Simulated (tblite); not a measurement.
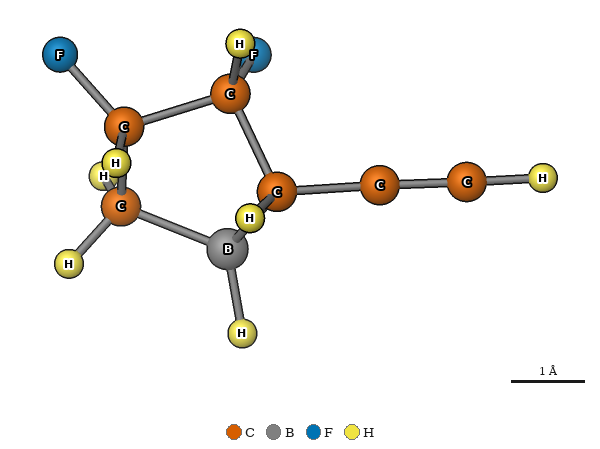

The input geometry (ball-and-stick view, seen at a tilt). Bond lengths as drawn: B–C 1.59 Å, B–H 1.20 Å, C–C 1.21 to 1.54 Å, C–F 1.35 to 1.39 Å and C–H 1.06 to 1.13 Å.

# C$_{6}$H$_{7}$BF$_{2}$: geometry relaxation (part 1 of 4)

C$_{6}$H$_{7}$BF$_{2}$, computed with GFN2-xTB geometry optimisation, gas phase (tblite 0.8.0).

It belongs to a series of runs on one base structure; here: constitutional isomer.

**Input**
```
{"job": {"kind": "relax", "xc": "GFN2-xTB", "basis": "xTB"}, "charge": 0, "multiplicity": 1}
C      3.156100     0.546700    -0.468400
C      2.049300     0.342300    -0.025600
C      0.761200     0.089100     0.550800
B      0.140400    -1.304400     0.085400
C     -1.430900    -1.085100     0.209900
C     -1.529900     0.386900     0.601000
F     -2.692100     0.981000     0.250100
C     -0.282700     1.015300    -0.055000
F     -0.354100     0.906900    -1.436400
H      4.118800     0.736700    -0.868900
H      0.691400     0.209900     1.656500
H      0.654200    -2.326800     0.430500
H     -1.951000    -1.260900    -0.732000
H     -1.820500    -1.726600     1.039200
H     -1.308500     0.445000     1.703700
H     -0.209600     2.053000     0.315300
```

The first line tells a small driver script what to run in tblite; the rest is the geometry in Å.

Run on 1 CPU thread, shared host.

Run as:
```bash
OMP_NUM_THREADS=1 python <driver script> task.json out
```

**What the program printed**
```
step      E/eV     max force
  0    -734.82930    2.537
  1    -735.00294    4.159
  2    -735.16813    2.866
  3    -735.32272    0.775
  4    -735.39200    0.584
  5    -735.42992    0.628
  6    -735.46303    0.463
  7    -735.48922    0.358
  8    -735.50684    0.372
  9    -735.52232    0.308
 10    -735.53890    0.352
 11    -735.55568    0.365
 12    -735.57029    0.347
 13    -735.58019    0.273
 14    -735.58593    0.180
 15    -735.58922    0.122
 16    -735.59094    0.085
 17    -735.59193    0.063
 18    -735.59269    0.074
 19    -735.59342    0.076
 20    -735.59414    0.066
 21    -735.59479    0.060
 22    -735.59534    0.055
 23    -735.59592    0.071
 24    -735.59674    0.092
 25    -735.59795    0.118
 26    -735.59942    0.111
 27    -735.60076    0.094
 28    -735.60185    0.088
 29    -735.60288    0.088
 30    -735.60407    0.099
 31    -735.60530    0.092
 32    -735.60629    0.061
 33    -735.60696    0.060
 34    -735.60749    0.059
 35    -735.60798    0.060
 36    -735.60835    0.042
 37    -735.60856    0.033
 38    -735.60869    0.032
 39    -735.60883    0.028
 40    -735.60901    0.031
 41    -735.60918    0.029
 42    -735.60928    0.021
 43    -735.60935    0.021
 44    -735.60943    0.023
 45    -735.60954    0.029
 46    -735.60967    0.033
 47    -735.60979    0.030
 48    -735.60993    0.028
 49    -735.61009    0.033
 50    -735.61029    0.034
 51    -735.61049    0.032
 52    -735.61066    0.029
 53    -735.61083    0.033
 54    -735.61102    0.035
 55    -735.61121    0.040
 56    -735.61137    0.030
 57    -735.61148    0.025
 58    -735.61156    0.024
 59    -735.61162    0.019
 60    -735.61167    0.016
 61    -735.61171    0.015
 62    -735.61176    0.016
 63    -735.61181    0.015
 64    -735.61185    0.012
 65    -735.61187    0.012
 66    -735.61189    0.012
 67    -735.61191    0.012
 68    -735.61194    0.014
 69    -735.61196    0.014
 70    -735.61199    0.015
 71    -735.61202    0.012
 72    -735.61204    0.011
 73    -735.61206    0.013
 74    -735.61207    0.009
```

**Trajectory as extended XYZ (Å, eV, eV/Å), 51 of the 75 frames kept, from step=0 to step=74**
```
16
Properties=species:S:1:pos:R:3:forces:R:3 step=0 energy=-734.82930
C     3.1561    0.5467   -0.4684   -0.8640  -0.1290   0.3510
C     2.0493    0.3423   -0.0256    2.0550   0.4430  -0.0210
C     0.7612    0.0891    0.5508    0.1680  -0.2440  -1.0990
B     0.1404   -1.3044    0.0854   -0.1590  -1.0880   2.2860
C    -1.4309   -1.0851    0.2099    0.3170  -0.6020   0.2120
C    -1.5299    0.3869    0.6010    0.8100  -0.4030   0.1380
F    -2.6921    0.9810    0.2501   -0.3660   0.2040   0.2530
C    -0.2827    1.0153   -0.0550   -1.0810   0.6690   0.8550
F    -0.3541    0.9069   -1.4364    0.2120   0.4080   0.7760
H     4.1188    0.7367   -0.8689   -0.4230  -0.0930   0.0870
H     0.6914    0.2099    1.6565    0.5550  -0.1310  -0.6740
H     0.6542   -2.3268    0.4305   -0.1010   0.3580  -0.8970
H    -1.9510   -1.2609   -0.7320   -0.2860  -0.0980   0.2590
H    -1.8205   -1.7266    1.0392   -0.0770   0.2730  -0.9660
H    -1.3085    0.4450    1.7037   -0.9670   0.3970  -0.6520
H    -0.2096    2.0530    0.3153    0.2090   0.0350  -0.9090
16
Properties=species:S:1:pos:R:3:forces:R:3 step=1 energy=-735.00294
C     3.1438    0.5449   -0.4634    3.7850   0.7370  -1.5580
C     2.0787    0.3486   -0.0259   -3.1370  -0.5120   1.9090
C     0.7636    0.0856    0.5351    0.5050  -0.0070  -0.8120
B     0.1382   -1.3200    0.1180   -0.2050  -0.3710   1.7060
C    -1.4263   -1.0937    0.2130    0.2790  -0.2430  -0.0300
C    -1.5183    0.3811    0.6030   -0.0490  -0.2040  -0.0650
F    -2.6973    0.9839    0.2537   -0.0110  -0.0480   0.3050
C    -0.2982    1.0249   -0.0428   -0.3010   0.0130   0.3570
F    -0.3510    0.9127   -1.4254    0.0840   0.4330   0.6390
H     4.1128    0.7354   -0.8676   -0.5930  -0.1250   0.1870
H     0.6994    0.2081    1.6468    0.5740  -0.1520  -0.7660
H     0.6528   -2.3217    0.4177    0.1350  -0.1540  -0.6300
H    -1.9551   -1.2623   -0.7283   -0.1590  -0.0900   0.2790
H    -1.8216   -1.7227    1.0254   -0.2650   0.0240  -0.5770
H    -1.3223    0.4506    1.6944   -0.8100   0.3350  -0.3010
H    -0.2066    2.0535    0.3023    0.1660   0.3650  -0.6430
16
Properties=species:S:1:pos:R:3:forces:R:3 step=3 energy=-735.32272
C     3.1664    0.5506   -0.4723   -0.3090  -0.0330   0.1410
C     2.0867    0.3534    0.0029    0.3300   0.0850  -0.0240
C     0.7728    0.0801    0.5001   -0.1210   0.0270   0.3220
B     0.1264   -1.3394    0.2084    0.1370   0.2410   0.4590
C    -1.4119   -1.1067    0.2121   -0.2250   0.1950   0.0280
C    -1.5151    0.3681    0.6012   -0.6190   0.1190  -0.0820
F    -2.7021    0.9836    0.2682    0.0310  -0.2190   0.1040
C    -0.3180    1.0312   -0.0224    0.5790  -0.1470  -0.1340
F    -0.3465    0.9348   -1.3932   -0.1380   0.3370  -0.0660
H     4.1068    0.7338   -0.8684    0.4360   0.0900  -0.1790
H     0.7280    0.2002    1.6091    0.4150  -0.1090  -0.4150
H     0.6610   -2.3308    0.3834    0.3500  -0.6460  -0.2480
H    -1.9637   -1.2672   -0.7145    0.0630  -0.1140   0.0670
H    -1.8357   -1.7215    0.9953   -0.5040  -0.2930  -0.0120
H    -1.3651    0.4683    1.6786   -0.4840   0.1530   0.2510
H    -0.1975    2.0703    0.2678    0.0580   0.3160  -0.2130
16
Properties=species:S:1:pos:R:3:forces:R:3 step=4 energy=-735.39200
C     3.1660    0.5514   -0.4717    0.5280   0.1210  -0.2190
C     2.0939    0.3560    0.0096   -0.2710  -0.0710   0.1250
C     0.7722    0.0795    0.4995    0.1850   0.0090   0.0400
B     0.1265   -1.3377    0.2388    0.2280  -0.2060   0.1770
C    -1.4135   -1.1050    0.2121   -0.2510   0.0270   0.3030
C    -1.5289    0.3679    0.5988    0.0710   0.1540   0.1440
F    -2.7021    0.9785    0.2738   -0.3160  -0.0280  -0.1030
C    -0.3090    1.0287   -0.0212    0.1040   0.1760   0.0370
F    -0.3486    0.9474   -1.3874   -0.0970   0.2280  -0.2530
H     4.1154    0.7355   -0.8727    0.0680   0.0250  -0.0130
H     0.7438    0.1960    1.5911    0.3150  -0.0030   0.1050
H     0.6709   -2.3478    0.3703    0.1340  -0.2470  -0.2220
H    -1.9641   -1.2708   -0.7098    0.0830  -0.1200  -0.0780
H    -1.8503   -1.7280    0.9885   -0.4310  -0.1870  -0.0570
H    -1.3854    0.4757    1.6809   -0.4020   0.0920   0.1570
H    -0.1942    2.0816    0.2554    0.0520   0.0300  -0.1430
16
Properties=species:S:1:pos:R:3:forces:R:3 step=6 energy=-735.46303
C     3.1777    0.5560   -0.4758    0.3390   0.0800  -0.1280
C     2.1078    0.3588    0.0176    0.0020  -0.0710  -0.1920
C     0.7816    0.0774    0.4946    0.1420  -0.0330  -0.0260
B     0.1330   -1.3496    0.2898    0.0260  -0.3100  -0.2760
C    -1.4222   -1.1048    0.2282   -0.0060  -0.1460   0.3090
C    -1.5388    0.3741    0.6040    0.1630   0.1100   0.1510
F    -2.7201    0.9717    0.2746   -0.1890  -0.0050  -0.2330
C    -0.3005    1.0347   -0.0176   -0.2430   0.1350  -0.0170
F    -0.3554    0.9756   -1.3887   -0.0620   0.0400  -0.1280
H     4.1307    0.7392   -0.8791   -0.0710   0.0080   0.0640
H     0.7815    0.1914    1.5778    0.1520   0.1020   0.4250
H     0.6893   -2.3792    0.3399   -0.0940   0.1650  -0.0980
H    -1.9590   -1.2812   -0.7065    0.2710  -0.0130  -0.0110
H    -1.8930   -1.7445    0.9754   -0.3280   0.0030  -0.0020
H    -1.4344    0.4913    1.6905   -0.1660   0.0660   0.1000
H    -0.1858    2.0980    0.2314    0.0640  -0.1320   0.0610
16
Properties=species:S:1:pos:R:3:forces:R:3 step=7 energy=-735.48922
C     3.1870    0.5592   -0.4790    0.0450   0.0200   0.0000
C     2.1154    0.3583    0.0138    0.0850  -0.0610  -0.2680
C     0.7881    0.0761    0.4948    0.0480  -0.0340   0.0210
B     0.1367   -1.3598    0.3003   -0.1160  -0.0870  -0.2910
C    -1.4268   -1.1069    0.2424    0.1090  -0.1320   0.1790
C    -1.5415    0.3805    0.6096    0.0230  -0.0340   0.0660
F    -2.7316    0.9680    0.2686    0.0070  -0.0530  -0.2090
C    -0.3002    1.0390   -0.0186   -0.2270  -0.0360   0.0130
F    -0.3605    0.9881   -1.3942   -0.0500  -0.0380   0.0510
H     4.1378    0.7415   -0.8810    0.0220   0.0280   0.0250
H     0.8007    0.1921    1.5838    0.0880   0.1030   0.2270
H     0.6955   -2.3900    0.3261   -0.1200   0.2010  -0.0660
H    -1.9493   -1.2858   -0.7057    0.3420   0.0510   0.0910
H    -1.9200   -1.7525    0.9719   -0.2480   0.0970   0.0170
H    -1.4580    0.4991    1.6989   -0.0720   0.0930   0.0250
H    -0.1809    2.1021    0.2244    0.0660  -0.1200   0.1180
16
Properties=species:S:1:pos:R:3:forces:R:3 step=9 energy=-735.52232
C     3.2004    0.5638   -0.4828   -0.1880  -0.0340   0.0840
C     2.1225    0.3530   -0.0053   -0.0130  -0.0480  -0.1630
C     0.7967    0.0736    0.4998   -0.0830  -0.0120  -0.0030
B     0.1358   -1.3703    0.2925   -0.1220   0.2450   0.0170
C    -1.4284   -1.1136    0.2679    0.0890   0.0210   0.0090
C    -1.5462    0.3849    0.6189   -0.1320  -0.1800  -0.0440
F    -2.7425    0.9593    0.2492    0.1950  -0.1230  -0.1240
C    -0.3068    1.0395   -0.0186    0.0320  -0.1860   0.1350
F    -0.3701    0.9986   -1.3984   -0.0470  -0.1180   0.2510
H     4.1494    0.7463   -0.8826    0.1000   0.0410  -0.0220
H     0.8263    0.1989    1.6008    0.0310   0.0510  -0.2180
H     0.6964   -2.3932    0.3078   -0.0700   0.0800  -0.0950
H    -1.9174   -1.2879   -0.7003    0.2810   0.0780   0.0980
H    -1.9644   -1.7561    0.9711   -0.0900   0.1510   0.0190
H    -1.4868    0.5128    1.7105   -0.0070   0.1180  -0.0800
H    -0.1724    2.0992    0.2256    0.0220  -0.0840   0.1350
16
Properties=species:S:1:pos:R:3:forces:R:3 step=10 energy=-735.53890
C     3.2056    0.5660   -0.4840   -0.1550  -0.0330   0.0550
C     2.1233    0.3482   -0.0196   -0.0990  -0.0370  -0.0700
C     0.7994    0.0719    0.5015   -0.0890   0.0010  -0.0420
B     0.1321   -1.3705    0.2871   -0.0050   0.2530   0.2020
C    -1.4265   -1.1174    0.2824   -0.0140   0.0970  -0.0070
C    -1.5503    0.3821    0.6231   -0.1060  -0.1230  -0.0410
F    -2.7431    0.9518    0.2348    0.1760  -0.1300  -0.1050
C    -0.3113    1.0355   -0.0142    0.1650  -0.1510   0.1620
F    -0.3762    0.9999   -1.3938   -0.0500  -0.1430   0.2420
H     4.1565    0.7496   -0.8831    0.0400   0.0260  -0.0060
H     0.8398    0.2044    1.6053    0.0150   0.0160  -0.3510
H     0.6936   -2.3902    0.2960   -0.0420   0.0190  -0.1160
H    -1.8924   -1.2864   -0.6949    0.1850   0.0540   0.0020
H    -1.9894   -1.7528    0.9711   -0.0040   0.1290   0.0170
H    -1.5011    0.5231    1.7137    0.0010   0.0960  -0.0870
H    -0.1674    2.0938    0.2306   -0.0190  -0.0740   0.1440
16
Properties=species:S:1:pos:R:3:forces:R:3 step=12 energy=-735.57029
C     3.2115    0.5691   -0.4852    0.0140  -0.0070  -0.0500
C     2.1203    0.3373   -0.0498   -0.1460   0.0010   0.0290
C     0.8025    0.0677    0.4980    0.0250  -0.0090  -0.0780
B     0.1260   -1.3633    0.2961    0.1510  -0.0310   0.3110
C    -1.4239   -1.1210    0.3123   -0.1210   0.1140   0.0040
C    -1.5599    0.3722    0.6309    0.0710   0.1370   0.0390
F    -2.7374    0.9306    0.1995   -0.0020  -0.0490  -0.1300
C    -0.3142    1.0227    0.0050    0.1580   0.0430   0.0550
F    -0.3909    0.9949   -1.3703   -0.0450  -0.1390   0.0190
H     4.1679    0.7567   -0.8828   -0.1460  -0.0180   0.0580
H     0.8691    0.2157    1.5938    0.0050  -0.0190  -0.2150
H     0.6852   -2.3820    0.2629   -0.0080  -0.0340  -0.1030
H    -1.8339   -1.2814   -0.6861    0.0220  -0.0010  -0.1670
H    -2.0387   -1.7389    0.9696    0.1040   0.0280   0.0290
H    -1.5326    0.5493    1.7146   -0.0080   0.0140   0.0170
H    -0.1587    2.0794    0.2478   -0.0720  -0.0320   0.1830
16
Properties=species:S:1:pos:R:3:forces:R:3 step=13 energy=-735.58019
C     3.2117    0.5697   -0.4860    0.0400  -0.0030  -0.0710
C     2.1179    0.3339   -0.0599   -0.0940   0.0130   0.0120
C     0.8040    0.0658    0.4936    0.0510  -0.0290  -0.0550
B     0.1264   -1.3611    0.3102    0.0930  -0.1490   0.2090
C    -1.4248   -1.1198    0.3224   -0.0490   0.0650  -0.0120
C    -1.5621    0.3711    0.6342    0.0980   0.1750   0.0430
F    -2.7347    0.9215    0.1842   -0.0440   0.0070  -0.1320
C    -0.3119    1.0186    0.0138    0.0430   0.0950  -0.0290
F    -0.3970    0.9900   -1.3594   -0.0340  -0.1000  -0.0790
H     4.1689    0.7589   -0.8816   -0.1550  -0.0220   0.0570
H     0.8805    0.2190    1.5823    0.0150  -0.0090  -0.0270
H     0.6823   -2.3802    0.2474    0.0000  -0.0370  -0.0640
H    -1.8123   -1.2795   -0.6862    0.0060   0.0000  -0.1360
H    -2.0540   -1.7329    0.9689    0.1070  -0.0030   0.0320
H    -1.5452    0.5599    1.7146   -0.0160  -0.0050   0.0720
H    -0.1570    2.0742    0.2576   -0.0600   0.0010   0.1790
16
Properties=species:S:1:pos:R:3:forces:R:3 step=15 energy=-735.58922
C     3.2095    0.5691   -0.4885   -0.0440  -0.0180  -0.0370
C     2.1138    0.3322   -0.0688    0.0000   0.0060  -0.0280
C     0.8063    0.0624    0.4882   -0.0150  -0.0250   0.0350
B     0.1287   -1.3649    0.3315   -0.0380  -0.0890   0.0060
C    -1.4256   -1.1157    0.3287    0.0720  -0.0010  -0.0190
C    -1.5612    0.3770    0.6377    0.0070   0.0330  -0.0090
F    -2.7329    0.9147    0.1657    0.0090   0.0530  -0.0680
C    -0.3085    1.0182    0.0190   -0.0630   0.0320  -0.0600
F    -0.4036    0.9816   -1.3534   -0.0080   0.0000  -0.0700
H     4.1642    0.7601   -0.8788   -0.0220   0.0050  -0.0050
H     0.8907    0.2213    1.5718    0.0250   0.0060   0.1190
H     0.6804   -2.3816    0.2319    0.0170  -0.0670  -0.0020
H    -1.7939   -1.2773   -0.6912    0.0250   0.0260   0.0050
H    -2.0609   -1.7276    0.9699    0.0770   0.0060   0.0070
H    -1.5563    0.5687    1.7180   -0.0300   0.0070   0.0420
H    -0.1583    2.0710    0.2745   -0.0130   0.0260   0.0830
16
Properties=species:S:1:pos:R:3:forces:R:3 step=16 energy=-735.59094
C     3.2078    0.5684   -0.4900   -0.0670  -0.0210  -0.0230
C     2.1122    0.3322   -0.0703    0.0050  -0.0050  -0.0190
C     0.8061    0.0614    0.4884   -0.0330  -0.0060   0.0550
B     0.1289   -1.3677    0.3346   -0.0340  -0.0230  -0.0250
C    -1.4246   -1.1144    0.3283    0.0620  -0.0070  -0.0120
C    -1.5604    0.3796    0.6379   -0.0290  -0.0250  -0.0220
F    -2.7323    0.9153    0.1613    0.0350   0.0460  -0.0360
C    -0.3087    1.0193    0.0178   -0.0440  -0.0070  -0.0200
F    -0.4046    0.9794   -1.3551    0.0020   0.0320  -0.0170
H     4.1620    0.7601   -0.8783    0.0160   0.0130  -0.0250
H     0.8917    0.2215    1.5731    0.0210   0.0040   0.0820
H     0.6805   -2.3836    0.2305    0.0170  -0.0720   0.0080
H    -1.7917   -1.2763   -0.6929    0.0280   0.0300   0.0380
H    -2.0579   -1.7268    0.9709    0.0590   0.0100  -0.0040
H    -1.5572    0.5694    1.7198   -0.0350   0.0160  -0.0080
H    -0.1595    2.0711    0.2801   -0.0020   0.0130   0.0270
16
Properties=species:S:1:pos:R:3:forces:R:3 step=18 energy=-735.59269
C     3.2045    0.5669   -0.4933   -0.0290  -0.0110  -0.0290
C     2.1092    0.3314   -0.0724   -0.0180  -0.0140   0.0180
C     0.8046    0.0605    0.4918   -0.0080   0.0100   0.0350
B     0.1287   -1.3712    0.3352    0.0360   0.0200  -0.0150
C    -1.4215   -1.1134    0.3281    0.0010  -0.0010   0.0030
C    -1.5609    0.3808    0.6373   -0.0220  -0.0310  -0.0170
F    -2.7300    0.9180    0.1549    0.0280   0.0200  -0.0130
C    -0.3104    1.0199    0.0165    0.0180  -0.0250   0.0480
F    -0.4055    0.9790   -1.3573    0.0160   0.0500   0.0520
H     4.1602    0.7608   -0.8789   -0.0140   0.0050  -0.0240
H     0.8935    0.2222    1.5783    0.0050   0.0000  -0.0010
H     0.6809   -2.3885    0.2297   -0.0070  -0.0290   0.0120
H    -1.7877   -1.2738   -0.6928    0.0090   0.0130   0.0200
H    -2.0525   -1.7256    0.9718    0.0250  -0.0090  -0.0020
H    -1.5598    0.5708    1.7205   -0.0400   0.0160  -0.0560
H    -0.1608    2.0709    0.2867   -0.0030  -0.0160  -0.0300
16
Properties=species:S:1:pos:R:3:forces:R:3 step=19 energy=-735.59342
C     3.2024    0.5661   -0.4957    0.0000  -0.0030  -0.0340
C     2.1077    0.3305   -0.0735   -0.0230  -0.0120   0.0320
C     0.8039    0.0602    0.4941    0.0180   0.0030   0.0140
B     0.1293   -1.3725    0.3356    0.0560   0.0180  -0.0050
C    -1.4198   -1.1132    0.3288   -0.0180  -0.0010   0.0080
C    -1.5619    0.3804    0.6367    0.0000  -0.0050  -0.0090
F    -2.7283    0.9194    0.1509    0.0090   0.0070  -0.0170
C    -0.3111    1.0194    0.0176    0.0380  -0.0140   0.0580
F    -0.4058    0.9805   -1.3563    0.0220   0.0430   0.0590
H     4.1593    0.7614   -0.8798   -0.0430  -0.0030  -0.0190
H     0.8954    0.2227    1.5807   -0.0020   0.0000  -0.0200
H     0.6809   -2.3916    0.2287   -0.0200   0.0040   0.0150
H    -1.7843   -1.2723   -0.6919   -0.0050  -0.0020  -0.0070
H    -2.0507   -1.7250    0.9719    0.0090  -0.0260   0.0050
H    -1.5633    0.5726    1.7194   -0.0380   0.0110  -0.0480
H    -0.1612    2.0702    0.2889   -0.0040  -0.0200  -0.0320
16
Properties=species:S:1:pos:R:3:forces:R:3 step=21 energy=-735.59479
C     3.1975    0.5642   -0.5021    0.0190   0.0050  -0.0260
C     2.1051    0.3284   -0.0743    0.0040   0.0010   0.0300
C     0.8040    0.0592    0.4986    0.0390  -0.0140  -0.0100
B     0.1328   -1.3745    0.3381    0.0130   0.0080   0.0010
C    -1.4169   -1.1133    0.3310   -0.0180  -0.0080   0.0010
C    -1.5637    0.3796    0.6353    0.0260   0.0290   0.0060
F    -2.7247    0.9221    0.1412   -0.0150  -0.0180  -0.0370
C    -0.3106    1.0179    0.0231    0.0370   0.0160   0.0230
F    -0.4051    0.9858   -1.3507    0.0340   0.0100   0.0220
H     4.1551    0.7625   -0.8831   -0.0510  -0.0090  -0.0280
H     0.9001    0.2238    1.5838   -0.0100  -0.0020  -0.0050
H     0.6798   -2.3973    0.2266   -0.0260   0.0490   0.0220
H    -1.7774   -1.2697   -0.6906   -0.0210  -0.0290  -0.0350
H    -2.0480   -1.7257    0.9721   -0.0090  -0.0400   0.0110
H    -1.5737    0.5775    1.7152   -0.0270  -0.0020   0.0120
H    -0.1618    2.0685    0.2920    0.0060   0.0040   0.0120
```

The GFN2-xTB geometry optimisation behind this (16 atoms in its input) took 0.77 s (wall time) on one thread of Arm Neoverse N1, with a peak memory of 0.18 GiB. The machine was shared, so the time is rough.
